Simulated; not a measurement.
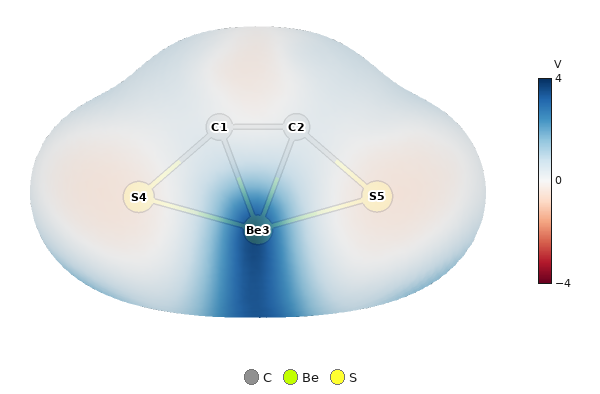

Figure. C$_{2}$BeS$_{2}$. The electrostatic potential painted on the density surface at 0.004 e/bohr³, seen across its widest extent; red is negative and blue positive.

Geometry: PBE0-D3(BJ)/pcseg-1.

Method: isolated molecule in a Gaussian basis; Kohn-Sham density functional theory, functional PBE0.

```yaml
atoms:
  - { symbol: C, position_ang: [0.6035, 0.8634, 0.9838] }
  - { symbol: C, position_ang: [0.6514, 1.0200, -0.2478] }
  - { symbol: Be, position_ang: [-0.4830, -0.2704, 0.1707] }
  - { symbol: S, position_ang: [-0.1999, -0.1227, 2.1380] }
  - { symbol: S, position_ang: [-0.0518, 0.3616, -1.6698] }
```

Which sites attract a positive test charge, and which a negative one?

A positive charge is drawn to the negative regions and a negative charge to the positive ones. The most negative region (about −0.4 V) lies over S4 and S5, the most positive (about +3.5 V) over Be3.

How polar is the molecule by this calculation?

Its dipole moment is 1.26 D.

The run behind this (5 atoms in its input) took 8.7 s on 2 threads of Arm Neoverse N1. The command was `dft run input.yaml --threads 2 --pin off --max-ram 4350MiB --events-out events.jsonl --progress --plain --runs-dir runs`. The host was shared, and the program was a development build.
